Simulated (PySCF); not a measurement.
## Two runs on C6N4

System: C6N4.
Method of run 1: GIAO PBE0/pcSseg-2 NMR shielding, non-relativistic, gas phase (PySCF 2.14.0).

The geometry comes from this level: PBE0-D3(BJ)/def2-SVP. Text and figures count atoms from 1; the logs count them from 0 in places.

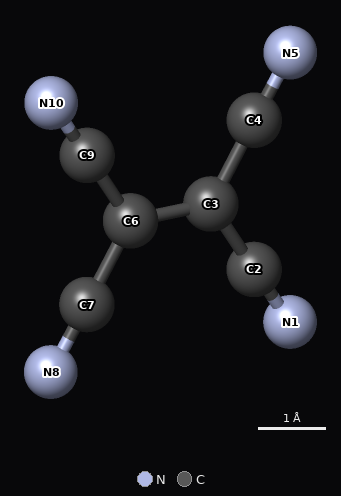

Fig. 1: The structure (ball-and-stick view, seen at a tilt; atoms are numbered from 1 in the order of the input). Bond lengths as drawn: C–C 1.37 to 1.43 Å and C–N 1.16 Å.

**The input, run 1**
```
{"job": {"kind": "nmr", "xc": "PBE0", "basis": "pcSseg-2", "pop": false}, "charge": 0, "multiplicity": 1}
N     -2.693589     1.315916    -0.188588
C     -1.764482     0.624587    -0.158273
C     -0.629866    -0.241969    -0.125411
C     -0.854094    -1.632007    -0.363232
N     -1.049994    -2.757130    -0.557361
C      0.627332     0.241949     0.125073
C      0.855309     1.631344     0.363324
N      1.054923     2.755667     0.558314
C      1.762268    -0.624048     0.157851
N      2.692273    -1.314201     0.187623
```

The first line tells a small driver script what to run in PySCF; the rest is the geometry in Å.

Hardware: 4 threads of Arm Neoverse V2, 24 GiB of memory available, shared host.

**Output (run 1)**
```
coarse grid: 10768 points
cycle   1  E = -446.9219350965  dE =  1.832e+00  |g| = 9.239e-01  |ddm| = 3.808e+00
cycle   2  E = -445.3381372349  dE =  1.584e+00  |g| = 2.787e+00  |ddm| = 3.456e+00
cycle   3  E = -447.1329156714  dE = -1.795e+00  |g| = 8.251e-02  |ddm| = 2.334e+00
cycle   4  E = -447.1344808327  dE = -1.565e-03  |g| = 9.808e-03  |ddm| = 1.577e-01
cycle   5  E = -447.1345009166  dE = -2.008e-05  |g| = 2.692e-03  |ddm| = 4.034e-02
cycle   6  E = -447.1345022031  dE = -1.287e-06  |g| = 1.171e-03  |ddm| = 8.138e-03
final grid: 111216 points
cycle   7  E = -447.1482459748  dE = -6.372e-05  |g| = 4.354e-03  |ddm| = 7.724e-02
cycle   8  E = -447.1482427808  dE =  3.194e-06  |g| = 5.873e-03  |ddm| = 2.807e-02
cycle   9  E = -447.1482492466  dE = -6.466e-06  |g| = 2.590e-03  |ddm| = 8.603e-03
cycle  10  E = -447.1482505998  dE = -1.353e-06  |g| = 5.083e-04  |ddm| = 4.479e-03
cycle  11  E = -447.1482506377  dE = -3.786e-08  |g| = 2.709e-04  |ddm| = 6.204e-04
cycle  12  E = -447.1482506528  dE = -1.510e-08  |g| = 8.557e-05  |ddm| = 2.576e-04
cycle  13  E = -447.1482506544  dE = -1.615e-09  |g| = 2.379e-05  |ddm| = 1.150e-04
cycle  14  E = -447.1482506545  dE = -1.147e-10  |g| = 9.948e-06  |ddm| = 3.029e-05
converged SCF energy = -447.1482506545

GIAO shielding tensors (ppm)
atom      isotropic    diamagn.    paramagn.     s11        s22        s33       span
  0 N     -105.688     336.232    -441.921   -257.461   -249.186    189.582    447.042
  1 C       66.342     262.704    -196.362    -49.869    -43.773    292.666    342.535
  2 C       61.708     244.602    -182.894    -57.564     94.575    148.112    205.676
  3 C       66.339     262.735    -196.395    -49.850    -43.787    292.656    342.507
  4 N     -105.672     336.229    -441.902   -257.454   -249.135    189.572    447.026
  5 C       61.610     244.593    -182.983    -57.664     94.416    148.078    205.742
  6 C       66.333     262.711    -196.378    -49.884    -43.788    292.670    342.554
  7 N     -105.725     336.213    -441.938   -257.542   -249.027    189.393    446.935
  8 C       66.295     262.729    -196.434    -49.926    -43.853    292.664    342.590
  9 N     -105.729     336.220    -441.950   -257.548   -249.032    189.392    446.940
```

Run 2 used a changed input.

**The two runs side by side**

```csv
quantity,run 1,run 2
outcome,converged,converged
total energy (hartree),−447.148251,−455.426964
HOMO (eV),−9.67,−8.54
LUMO (eV),−5.14,−5.74
dipole moment (D),0.01,0.01
shielding of N1 (ppm),−105.7,−81.1
shielding of C3 (ppm),61.7,72.7
shielding of C4 (ppm),66.3,72.6
shielding of N5 (ppm),−105.7,−81.1
shielding of C6 (ppm),61.6,72.6
shielding of N8 (ppm),−105.7,−81.2
shielding of N10 (ppm),−105.7,−81.2
SCF iterations,14,16
basis functions,360,360
wall time (shared host),38 s,30 s
```

What was changed in the input?

The change (lines with − go, lines with + come):
```diff
-"xc": "PBE0"
+"xc": "KT2"
```

The total energies belong to different methods, so their difference says nothing on which is more stable or more accurate. The HOMO goes from −9.67 to −8.54 eV. The LUMO goes from −5.14 to −5.74 eV. Of all shieldings, the largest change is that of N1, N5, N8 and N10, by +24.6 ppm. The functional changes from PBE0 to KT2. Exact exchange removes part of the self-interaction error of semilocal functionals, which pushes filled and empty levels apart. The SCF takes 16 iterations against 14.

**Output (run 2)**
```
coarse grid: 10768 points
cycle   1  E = -455.1893773202  dE =  1.662e+00  |g| = 9.183e-01  |ddm| = 5.977e+00
cycle   2  E = -452.4078254882  dE =  2.782e+00  |g| = 3.474e+00  |ddm| = 4.122e+00
cycle   3  E = -455.3899087596  dE = -2.982e+00  |g| = 1.308e-01  |ddm| = 3.086e+00
cycle   4  E = -455.3925739650  dE = -2.665e-03  |g| = 6.945e-02  |ddm| = 4.617e-01
cycle   5  E = -455.3938305690  dE = -1.257e-03  |g| = 1.632e-02  |ddm| = 9.638e-02
cycle   6  E = -455.3938913722  dE = -6.080e-05  |g| = 2.304e-03  |ddm| = 2.215e-02
cycle   7  E = -455.3938913186  dE =  5.364e-08  |g| = 2.287e-03  |ddm| = 3.215e-03
final grid: 111216 points
cycle   8  E = -455.4269282343  dE = -6.369e-04  |g| = 1.311e-02  |ddm| = 9.132e-01
cycle   9  E = -455.4267662938  dE =  1.619e-04  |g| = 2.921e-02  |ddm| = 5.927e-02
cycle  10  E = -455.4269396130  dE = -1.733e-04  |g| = 9.974e-03  |ddm| = 2.967e-02
cycle  11  E = -455.4269604154  dE = -2.080e-05  |g| = 3.997e-03  |ddm| = 1.127e-02
cycle  12  E = -455.4269639952  dE = -3.580e-06  |g| = 7.723e-04  |ddm| = 2.965e-03
cycle  13  E = -455.4269640758  dE = -8.061e-08  |g| = 4.665e-04  |ddm| = 9.003e-04
cycle  14  E = -455.4269641246  dE = -4.879e-08  |g| = 6.686e-05  |ddm| = 3.448e-04
cycle  15  E = -455.4269641252  dE = -5.863e-10  |g| = 3.779e-05  |ddm| = 8.963e-05
cycle  16  E = -455.4269641256  dE = -4.089e-10  |g| = 1.273e-05  |ddm| = 4.556e-05
converged SCF energy = -455.4269641256

GIAO shielding tensors (ppm)
atom      isotropic    diamagn.    paramagn.     s11        s22        s33       span
  0 N      -81.125     328.193    -409.318   -217.754   -213.449    187.827    405.581
  1 C       72.609     260.227    -187.618    -34.711    -26.882    279.419    314.131
  2 C       72.665     256.916    -184.252    -28.132    102.935    143.191    171.323
  3 C       72.608     260.254    -187.646    -34.692    -26.897    279.412    314.105
  4 N      -81.113     328.189    -409.302   -217.762   -213.404    187.827    405.588
  5 C       72.569     256.893    -184.324    -28.236    102.784    143.160    171.396
  6 C       72.594     260.232    -187.638    -34.728    -26.898    279.408    314.136
  7 N      -81.169     328.170    -409.340   -217.818   -213.306    187.616    405.434
  8 C       72.557     260.249    -187.692    -34.769    -26.963    279.401    314.170
  9 N      -81.173     328.182    -409.355   -217.838   -213.307    187.626    405.464
```
